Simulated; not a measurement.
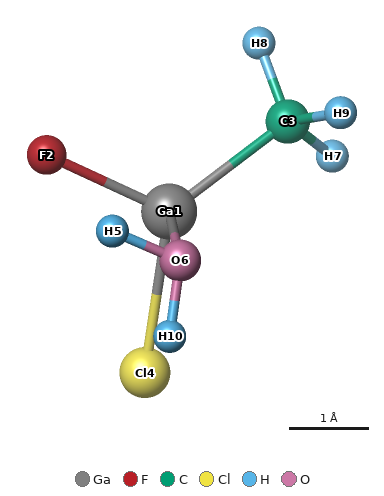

Fig. 1: The structure as given in the input (ball-and-stick view, seen at a tilt; atoms are numbered from 1 in the order of the input). Sticks mark near contacts.

**Run report: CH5ClFGaO, molecular dynamics (part 1 of 4)**

System: CH5ClFGaO.
Method: RKS B3LYP-D4/def2-SVP.

It belongs to a series of runs on one base structure; here: dynamics from the highest image of the converged band. Figures and captions count atoms from 1; the log counts them from 0 in places.

**Input file**
```yaml
crystal:
  periodic: [false, false, false]
  atoms:
    - { symbol: Ga, position_ang: [-0.400556, -0.3908, -0.236407] }
    - { symbol: F, position_ang: [0.325426, -1.297274, -1.599802] }
    - { symbol: C, position_ang: [0.315225, -0.573576, 1.573313] }
    - { symbol: Cl, position_ang: [-2.470995, 0.170918, -0.703795] }
    - { symbol: H, position_ang: [0.789087, 0.813119, -1.978486] }
    - { symbol: O, position_ang: [0.416328, 1.309997, -1.22507] }
    - { symbol: H, position_ang: [-0.491992, -0.542728, 2.31858] }
    - { symbol: H, position_ang: [0.859134, -1.525116, 1.665791] }
    - { symbol: H, position_ang: [1.014239, 0.253786, 1.769233] }
    - { symbol: H, position_ang: [-0.355894, 1.781772, -1.583358] }
basis:
  gaussian: { orbitals: def2-SVP }
hamiltonian:
  xc: b3lyp
  dispersion: d4
md:
  timestep: 0.5
  n_steps: 200
  ensemble: nve
  temperature: 100.0
  initial_velocities: maxwell_boltzmann
  seed: 3069
```

Machine: 2 threads of AMD EPYC (Zen 5), 16 GiB of memory available, shared host.

Run as:
```bash
dft run input.yaml --threads 2 --pin off --max-ram 3072MiB --backend cpu --events-out ev --progress --plain --runs-dir out
```

**What the program printed**
```
Engine: dft, x86_64-unknown-linux-gnu
Functional definition: B3LYP
  parameter a0 = 0.2
  parameter ax = 0.72
  parameter ac = 0.81
  exchange = (1 - a0 - ax)*slater_x + ax*b88_x + a0*exact_x
  correlation = (1 - ac)*vwn_rpa_c + ac*lyp_c
1215 factors; integrals over basis functions are off by at most 5.3e-4 eV
mean field evaluation 1: about -70763.2950 eV, gradient 7.4e1 eV
mean field evaluation 2: about -70752.0035 eV, gradient 1.1e2 eV
mean field evaluation 4: about -70773.4416 eV, gradient 4.4e0 eV
mean field evaluation 8: about -70773.4911 eV, gradient 1.2e-1 eV
mean field -70773.49110186 eV, -2600.8778259980 hartree, gradient 6.3e-5 eV, S^2 0.000000; 0 other end points of the search recorded, 0 dependent functions left out
the calculation of the forces begins
reference -70773.49135634 eV, -2600.8778353502 hartree; 38, 38 occupied and 79, 79 virtual orbitals, 1215 factors
md step     0: t =     0.00 fs  T =   100.0 K  F+E_penalty+E_count = -70773.83024152 eV  E_kin = 0.103408 eV  conserved = -70773.72683352 eV  (26 SCF iters)
these checks for a lower state are left out or cut short: starts, cluster_reference, orbital_swaps, neighbouring_geometries, increment
1215 factors; integrals over basis functions are off by at most 5.4e-4 eV
mean field evaluation 16: about -70773.4771 eV, gradient 4.9e-1 eV
mean field -70773.48979275 eV, -2600.8777778892 hartree, gradient 2.6e-5 eV, S^2 0.000000; 0 other end points of the search recorded, 0 dependent functions left out
the calculation of the forces begins
reference -70773.49004719 eV, -2600.8777872399 hartree; 38, 38 occupied and 79, 79 virtual orbitals, 1215 factors
md step     1: t =     0.50 fs  T =    98.8 K  F+E_penalty+E_count = -70773.82897198 eV  E_kin = 0.102157 eV  conserved = -70773.72681513 eV  (24 SCF iters)
[... from here on the SCF iterations and repeated set-up lines of each step are left out, up to the last step ...]
md step     2: t =     1.00 fs  T =    95.4 K  F+E_penalty+E_count = -70773.82543152 eV  E_kin = 0.098678 eV  conserved = -70773.72675328 eV  (24 SCF iters)
md step     3: t =     1.50 fs  T =    90.8 K  F+E_penalty+E_count = -70773.82060694 eV  E_kin = 0.093939 eV  conserved = -70773.72666823 eV  (24 SCF iters)
md step     4: t =     2.00 fs  T =    86.3 K  F+E_penalty+E_count = -70773.81583759 eV  E_kin = 0.089247 eV  conserved = -70773.72659085 eV  (24 SCF iters)
md step     5: t =     2.50 fs  T =    83.0 K  F+E_penalty+E_count = -70773.81233493 eV  E_kin = 0.085784 eV  conserved = -70773.72655046 eV  (24 SCF iters)
md step     6: t =     3.00 fs  T =    81.4 K  F+E_penalty+E_count = -70773.81073125 eV  E_kin = 0.084170 eV  conserved = -70773.72656150 eV  (24 SCF iters)
md step     7: t =     3.50 fs  T =    81.5 K  F+E_penalty+E_count = -70773.81085812 eV  E_kin = 0.084241 eV  conserved = -70773.72661674 eV  (24 SCF iters)
md step     8: t =     4.00 fs  T =    82.4 K  F+E_penalty+E_count = -70773.81185733 eV  E_kin = 0.085166 eV  conserved = -70773.72669096 eV  (24 SCF iters)
md step     9: t =     4.50 fs  T =    83.0 K  F+E_penalty+E_count = -70773.81256870 eV  E_kin = 0.085816 eV  conserved = -70773.72675288 eV  (24 SCF iters)
md step    10: t =     5.00 fs  T =    82.4 K  F+E_penalty+E_count = -70773.81201260 eV  E_kin = 0.085233 eV  conserved = -70773.72677923 eV  (24 SCF iters)
md step    11: t =     5.50 fs  T =    80.3 K  F+E_penalty+E_count = -70773.80975687 eV  E_kin = 0.082994 eV  conserved = -70773.72676242 eV  (24 SCF iters)
md step    12: t =     6.00 fs  T =    76.7 K  F+E_penalty+E_count = -70773.80603954 eV  E_kin = 0.079328 eV  conserved = -70773.72671161 eV  (24 SCF iters)
md step    13: t =     6.50 fs  T =    72.5 K  F+E_penalty+E_count = -70773.80163550 eV  E_kin = 0.074989 eV  conserved = -70773.72664620 eV  (24 SCF iters)
md step    14: t =     7.00 fs  T =    68.6 K  F+E_penalty+E_count = -70773.79755794 eV  E_kin = 0.070970 eV  conserved = -70773.72658765 eV  (24 SCF iters)
md step    15: t =     7.50 fs  T =    65.9 K  F+E_penalty+E_count = -70773.79472232 eV  E_kin = 0.068170 eV  conserved = -70773.72655233 eV  (24 SCF iters)
md step    16: t =     8.00 fs  T =    64.9 K  F+E_penalty+E_count = -70773.79368350 eV  E_kin = 0.067135 eV  conserved = -70773.72654854 eV  (24 SCF iters)
md step    17: t =     8.50 fs  T =    65.7 K  F+E_penalty+E_count = -70773.79450283 eV  E_kin = 0.067927 eV  conserved = -70773.72657557 eV  (23 SCF iters)
md step    18: t =     9.00 fs  T =    67.8 K  F+E_penalty+E_count = -70773.79675514 eV  E_kin = 0.070129 eV  conserved = -70773.72662575 eV  (24 SCF iters)
md step    19: t =     9.50 fs  T =    70.6 K  F+E_penalty+E_count = -70773.79965025 eV  E_kin = 0.072964 eV  conserved = -70773.72668639 eV  (25 SCF iters)
md step    20: t =    10.00 fs  T =    73.0 K  F+E_penalty+E_count = -70773.80223587 eV  E_kin = 0.075494 eV  conserved = -70773.72674219 eV  (25 SCF iters)
md step    21: t =    10.50 fs  T =    74.3 K  F+E_penalty+E_count = -70773.80364376 eV  E_kin = 0.076866 eV  conserved = -70773.72677773 eV  (27 SCF iters)
md step    22: t =    11.00 fs  T =    74.0 K  F+E_penalty+E_count = -70773.80333336 eV  E_kin = 0.076552 eV  conserved = -70773.72678132 eV  (25 SCF iters)
md step    23: t =    11.50 fs  T =    72.1 K  F+E_penalty+E_count = -70773.80126981 eV  E_kin = 0.074520 eV  conserved = -70773.72674986 eV  (25 SCF iters)
md step    24: t =    12.00 fs  T =    68.9 K  F+E_penalty+E_count = -70773.79796435 eV  E_kin = 0.071272 eV  conserved = -70773.72669206 eV  (25 SCF iters)
md step    25: t =    12.50 fs  T =    65.5 K  F+E_penalty+E_count = -70773.79433098 eV  E_kin = 0.067703 eV  conserved = -70773.72662765 eV  (24 SCF iters)
md step    26: t =    13.00 fs  T =    62.7 K  F+E_penalty+E_count = -70773.79137861 eV  E_kin = 0.064798 eV  conserved = -70773.72658039 eV  (24 SCF iters)
md step    27: t =    13.50 fs  T =    61.2 K  F+E_penalty+E_count = -70773.78984470 eV  E_kin = 0.063277 eV  conserved = -70773.72656790 eV  (24 SCF iters)
md step    28: t =    14.00 fs  T =    61.2 K  F+E_penalty+E_count = -70773.78992513 eV  E_kin = 0.063332 eV  conserved = -70773.72659347 eV  (24 SCF iters)
md step    29: t =    14.50 fs  T =    62.5 K  F+E_penalty+E_count = -70773.79122339 eV  E_kin = 0.064579 eV  conserved = -70773.72664488 eV  (24 SCF iters)
md step    30: t =    15.00 fs  T =    64.1 K  F+E_penalty+E_count = -70773.79293653 eV  E_kin = 0.066236 eV  conserved = -70773.72670085 eV  (23 SCF iters)
md step    31: t =    15.50 fs  T =    65.2 K  F+E_penalty+E_count = -70773.79418179 eV  E_kin = 0.067441 eV  conserved = -70773.72674079 eV  (24 SCF iters)
md step    32: t =    16.00 fs  T =    65.3 K  F+E_penalty+E_count = -70773.79431824 eV  E_kin = 0.067566 eV  conserved = -70773.72675213 eV  (24 SCF iters)
md step    33: t =    16.50 fs  T =    64.2 K  F+E_penalty+E_count = -70773.79314807 eV  E_kin = 0.066415 eV  conserved = -70773.72673296 eV  (24 SCF iters)
md step    34: t =    17.00 fs  T =    62.1 K  F+E_penalty+E_count = -70773.79095416 eV  E_kin = 0.064264 eV  conserved = -70773.72669040 eV  (24 SCF iters)
md step    35: t =    17.50 fs  T =    59.7 K  F+E_penalty+E_count = -70773.78839371 eV  E_kin = 0.061756 eV  conserved = -70773.72663722 eV  (24 SCF iters)
md step    36: t =    18.00 fs  T =    57.7 K  F+E_penalty+E_count = -70773.78629871 eV  E_kin = 0.059710 eV  conserved = -70773.72658825 eV  (23 SCF iters)
md step    37: t =    18.50 fs  T =    56.9 K  F+E_penalty+E_count = -70773.78543967 eV  E_kin = 0.058882 eV  conserved = -70773.72655725 eV  (24 SCF iters)
md step    38: t =    19.00 fs  T =    57.8 K  F+E_penalty+E_count = -70773.78630592 eV  E_kin = 0.059752 eV  conserved = -70773.72655393 eV  (24 SCF iters)
md step    39: t =    19.50 fs  T =    60.3 K  F+E_penalty+E_count = -70773.78895039 eV  E_kin = 0.062369 eV  conserved = -70773.72658151 eV  (24 SCF iters)
md step    40: t =    20.00 fs  T =    64.1 K  F+E_penalty+E_count = -70773.79293928 eV  E_kin = 0.066304 eV  conserved = -70773.72663512 eV  (24 SCF iters)
md step    41: t =    20.50 fs  T =    68.4 K  F+E_penalty+E_count = -70773.79743162 eV  E_kin = 0.070730 eV  conserved = -70773.72670169 eV  (24 SCF iters)
md step    42: t =    21.00 fs  T =    72.2 K  F+E_penalty+E_count = -70773.80138797 eV  E_kin = 0.074626 eV  conserved = -70773.72676241 eV  (24 SCF iters)
md step    43: t =    21.50 fs  T =    74.5 K  F+E_penalty+E_count = -70773.80386858 eV  E_kin = 0.077071 eV  conserved = -70773.72679738 eV  (25 SCF iters)
md step    44: t =    22.00 fs  T =    75.0 K  F+E_penalty+E_count = -70773.80434142 eV  E_kin = 0.077548 eV  conserved = -70773.72679320 eV  (27 SCF iters)
md step    45: t =    22.50 fs  T =    73.6 K  F+E_penalty+E_count = -70773.80288778 eV  E_kin = 0.076139 eV  conserved = -70773.72674917 eV  (25 SCF iters)
md step    46: t =    23.00 fs  T =    71.1 K  F+E_penalty+E_count = -70773.80020449 eV  E_kin = 0.073524 eV  conserved = -70773.72668057 eV  (24 SCF iters)
md step    47: t =    23.50 fs  T =    68.4 K  F+E_penalty+E_count = -70773.79736184 eV  E_kin = 0.070748 eV  conserved = -70773.72661433 eV  (24 SCF iters)
md step    48: t =    24.00 fs  T =    66.5 K  F+E_penalty+E_count = -70773.79538750 eV  E_kin = 0.068809 eV  conserved = -70773.72657800 eV  (24 SCF iters)
md step    49: t =    24.50 fs  T =    66.0 K  F+E_penalty+E_count = -70773.79484574 eV  E_kin = 0.068260 eV  conserved = -70773.72658619 eV  (23 SCF iters)
md step    50: t =    25.00 fs  T =    66.7 K  F+E_penalty+E_count = -70773.79560903 eV  E_kin = 0.068975 eV  conserved = -70773.72663379 eV  (24 SCF iters)
md step    51: t =    25.50 fs  T =    67.9 K  F+E_penalty+E_count = -70773.79693162 eV  E_kin = 0.070231 eV  conserved = -70773.72670013 eV  (24 SCF iters)
md step    52: t =    26.00 fs  T =    68.7 K  F+E_penalty+E_count = -70773.79777929 eV  E_kin = 0.071022 eV  conserved = -70773.72675681 eV  (24 SCF iters)
md step    53: t =    26.50 fs  T =    68.2 K  F+E_penalty+E_count = -70773.79726169 eV  E_kin = 0.070480 eV  conserved = -70773.72678214 eV  (24 SCF iters)
md step    54: t =    27.00 fs  T =    66.0 K  F+E_penalty+E_count = -70773.79497047 eV  E_kin = 0.068202 eV  conserved = -70773.72676843 eV  (24 SCF iters)
md step    55: t =    27.50 fs  T =    62.3 K  F+E_penalty+E_count = -70773.79110593 eV  E_kin = 0.064384 eV  conserved = -70773.72672228 eV  (24 SCF iters)
md step    56: t =    28.00 fs  T =    57.8 K  F+E_penalty+E_count = -70773.78637939 eV  E_kin = 0.059719 eV  conserved = -70773.72666041 eV  (24 SCF iters)
md step    57: t =    28.50 fs  T =    53.3 K  F+E_penalty+E_count = -70773.78175869 eV  E_kin = 0.055157 eV  conserved = -70773.72660174 eV  (24 SCF iters)
md step    58: t =    29.00 fs  T =    49.9 K  F+E_penalty+E_count = -70773.77816503 eV  E_kin = 0.051602 eV  conserved = -70773.72656282 eV  (24 SCF iters)
md step    59: t =    29.50 fs  T =    48.0 K  F+E_penalty+E_count = -70773.77621081 eV  E_kin = 0.049658 eV  conserved = -70773.72655330 eV  (24 SCF iters)
md step    60: t =    30.00 fs  T =    47.8 K  F+E_penalty+E_count = -70773.77604441 eV  E_kin = 0.049470 eV  conserved = -70773.72657453 eV  (24 SCF iters)
md step    61: t =    30.50 fs  T =    49.0 K  F+E_penalty+E_count = -70773.77732831 eV  E_kin = 0.050709 eV  conserved = -70773.72661979 eV  (24 SCF iters)
md step    62: t =    31.00 fs  T =    50.9 K  F+E_penalty+E_count = -70773.77934704 eV  E_kin = 0.052671 eV  conserved = -70773.72667605 eV  (24 SCF iters)
md step    63: t =    31.50 fs  T =    52.7 K  F+E_penalty+E_count = -70773.78121487 eV  E_kin = 0.054488 eV  conserved = -70773.72672727 eV  (24 SCF iters)
md step    64: t =    32.00 fs  T =    53.5 K  F+E_penalty+E_count = -70773.78213127 eV  E_kin = 0.055373 eV  conserved = -70773.72675841 eV  (24 SCF iters)
md step    65: t =    32.50 fs  T =    53.0 K  F+E_penalty+E_count = -70773.78161696 eV  E_kin = 0.054857 eV  conserved = -70773.72675996 eV  (24 SCF iters)
md step    66: t =    33.00 fs  T =    51.2 K  F+E_penalty+E_count = -70773.77965999 eV  E_kin = 0.052928 eV  conserved = -70773.72673155 eV  (24 SCF iters)
md step    67: t =    33.50 fs  T =    48.4 K  F+E_penalty+E_count = -70773.77671620 eV  E_kin = 0.050033 eV  conserved = -70773.72668307 eV  (27 SCF iters)
md step    68: t =    34.00 fs  T =    45.4 K  F+E_penalty+E_count = -70773.77354936 eV  E_kin = 0.046917 eV  conserved = -70773.72663259 eV  (24 SCF iters)
md step    69: t =    34.50 fs  T =    42.9 K  F+E_penalty+E_count = -70773.77095204 eV  E_kin = 0.044353 eV  conserved = -70773.72659901 eV  (23 SCF iters)
md step    70: t =    35.00 fs  T =    41.4 K  F+E_penalty+E_count = -70773.76945118 eV  E_kin = 0.042856 eV  conserved = -70773.72659491 eV  (24 SCF iters)
md step    71: t =    35.50 fs  T =    41.1 K  F+E_penalty+E_count = -70773.76911599 eV  E_kin = 0.042496 eV  conserved = -70773.72662035 eV  (24 SCF iters)
md step    72: t =    36.00 fs  T =    41.5 K  F+E_penalty+E_count = -70773.76955328 eV  E_kin = 0.042889 eV  conserved = -70773.72666390 eV  (24 SCF iters)
md step    73: t =    36.50 fs  T =    41.9 K  F+E_penalty+E_count = -70773.77008346 eV  E_kin = 0.043376 eV  conserved = -70773.72670791 eV  (24 SCF iters)
md step    74: t =    37.00 fs  T =    41.8 K  F+E_penalty+E_count = -70773.77001212 eV  E_kin = 0.043276 eV  conserved = -70773.72673649 eV  (24 SCF iters)
md step    75: t =    37.50 fs  T =    40.7 K  F+E_penalty+E_count = -70773.76887825 eV  E_kin = 0.042137 eV  conserved = -70773.72674112 eV  (24 SCF iters)
md step    76: t =    38.00 fs  T =    38.6 K  F+E_penalty+E_count = -70773.76659175 eV  E_kin = 0.039870 eV  conserved = -70773.72672200 eV  (24 SCF iters)
md step    77: t =    38.50 fs  T =    35.5 K  F+E_penalty+E_count = -70773.76343566 eV  E_kin = 0.036750 eV  conserved = -70773.72668599 eV  (24 SCF iters)
md step    78: t =    39.00 fs  T =    32.2 K  F+E_penalty+E_count = -70773.75996288 eV  E_kin = 0.033320 eV  conserved = -70773.72664336 eV  (24 SCF iters)
md step    79: t =    39.50 fs  T =    29.2 K  F+E_penalty+E_count = -70773.75683841 eV  E_kin = 0.030234 eV  conserved = -70773.72660429 eV  (24 SCF iters)
md step    80: t =    40.00 fs  T =    27.2 K  F+E_penalty+E_count = -70773.75467513 eV  E_kin = 0.028097 eV  conserved = -70773.72657772 eV  (24 SCF iters)
md step    81: t =    40.50 fs  T =    26.4 K  F+E_penalty+E_count = -70773.75388988 eV  E_kin = 0.027320 eV  conserved = -70773.72657020 eV  (24 SCF iters)
md step    82: t =    41.00 fs  T =    27.1 K  F+E_penalty+E_count = -70773.75459791 eV  E_kin = 0.028013 eV  conserved = -70773.72658492 eV  (24 SCF iters)
md step    83: t =    41.50 fs  T =    29.0 K  F+E_penalty+E_count = -70773.75656407 eV  E_kin = 0.029944 eV  conserved = -70773.72662010 eV  (24 SCF iters)
md step    84: t =    42.00 fs  T =    31.5 K  F+E_penalty+E_count = -70773.75923440 eV  E_kin = 0.032567 eV  conserved = -70773.72666775 eV  (24 SCF iters)
md step    85: t =    42.50 fs  T =    34.0 K  F+E_penalty+E_count = -70773.76186546 eV  E_kin = 0.035151 eV  conserved = -70773.72671433 eV  (25 SCF iters)
md step    86: t =    43.00 fs  T =    35.8 K  F+E_penalty+E_count = -70773.76373887 eV  E_kin = 0.036995 eV  conserved = -70773.72674415 eV  (24 SCF iters)
md step    87: t =    43.50 fs  T =    36.4 K  F+E_penalty+E_count = -70773.76440328 eV  E_kin = 0.037658 eV  conserved = -70773.72674566 eV  (24 SCF iters)
md step    88: t =    44.00 fs  T =    35.9 K  F+E_penalty+E_count = -70773.76384896 eV  E_kin = 0.037132 eV  conserved = -70773.72671745 eV  (24 SCF iters)
md step    89: t =    44.50 fs  T =    34.7 K  F+E_penalty+E_count = -70773.76252468 eV  E_kin = 0.035854 eV  conserved = -70773.72667058 eV  (25 SCF iters)
md step    90: t =    45.00 fs  T =    33.4 K  F+E_penalty+E_count = -70773.76116423 eV  E_kin = 0.034539 eV  conserved = -70773.72662475 eV  (27 SCF iters)
md step    91: t =    45.50 fs  T =    32.8 K  F+E_penalty+E_count = -70773.76048155 eV  E_kin = 0.033882 eV  conserved = -70773.72659962 eV  (24 SCF iters)
md step    92: t =    46.00 fs  T =    33.1 K  F+E_penalty+E_count = -70773.76086747 eV  E_kin = 0.034261 eV  conserved = -70773.72660600 eV  (24 SCF iters)
md step    93: t =    46.50 fs  T =    34.4 K  F+E_penalty+E_count = -70773.76222638 eV  E_kin = 0.035586 eV  conserved = -70773.72664022 eV  (23 SCF iters)
md step    94: t =    47.00 fs  T =    36.1 K  F+E_penalty+E_count = -70773.76402756 eV  E_kin = 0.037340 eV  conserved = -70773.72668780 eV  (24 SCF iters)
md step    95: t =    47.50 fs  T =    37.5 K  F+E_penalty+E_count = -70773.76553125 eV  E_kin = 0.038802 eV  conserved = -70773.72672923 eV  (25 SCF iters)
md step    96: t =    48.00 fs  T =    38.0 K  F+E_penalty+E_count = -70773.76608454 eV  E_kin = 0.039334 eV  conserved = -70773.72675024 eV  (25 SCF iters)
md step    97: t =    48.50 fs  T =    37.3 K  F+E_penalty+E_count = -70773.76535408 eV  E_kin = 0.038610 eV  conserved = -70773.72674378 eV  (25 SCF iters)
md step    98: t =    49.00 fs  T =    35.5 K  F+E_penalty+E_count = -70773.76342849 eV  E_kin = 0.036715 eV  conserved = -70773.72671386 eV  (25 SCF iters)
md step    99: t =    49.50 fs  T =    33.0 K  F+E_penalty+E_count = -70773.76076594 eV  E_kin = 0.034095 eV  conserved = -70773.72667095 eV  (25 SCF iters)
md step   100: t =    50.00 fs  T =    30.4 K  F+E_penalty+E_count = -70773.75803308 eV  E_kin = 0.031405 eV  conserved = -70773.72662823 eV  (24 SCF iters)
md step   101: t =    50.50 fs  T =    28.3 K  F+E_penalty+E_count = -70773.75589744 eV  E_kin = 0.029300 eV  conserved = -70773.72659757 eV  (23 SCF iters)
md step   102: t =    51.00 fs  T =    27.3 K  F+E_penalty+E_count = -70773.75483966 eV  E_kin = 0.028253 eV  conserved = -70773.72658632 eV  (24 SCF iters)
md step   103: t =    51.50 fs  T =    27.5 K  F+E_penalty+E_count = -70773.75503588 eV  E_kin = 0.028440 eV  conserved = -70773.72659597 eV  (24 SCF iters)
md step   104: t =    52.00 fs  T =    28.7 K  F+E_penalty+E_count = -70773.75633368 eV  E_kin = 0.029711 eV  conserved = -70773.72662243 eV  (24 SCF iters)
md step   105: t =    52.50 fs  T =    30.6 K  F+E_penalty+E_count = -70773.75831759 eV  E_kin = 0.031660 eV  conserved = -70773.72665745 eV  (24 SCF iters)
md step   106: t =    53.00 fs  T =    32.6 K  F+E_penalty+E_count = -70773.76044031 eV  E_kin = 0.033749 eV  conserved = -70773.72669109 eV  (25 SCF iters)
```

Run time: the B3LYP-D4/def2-SVP dynamics run behind this (10 atoms in its input) took 4.3 min on 2 threads of AMD EPYC 9R45 (Zen 5). The machine was shared, and the program was a development build.
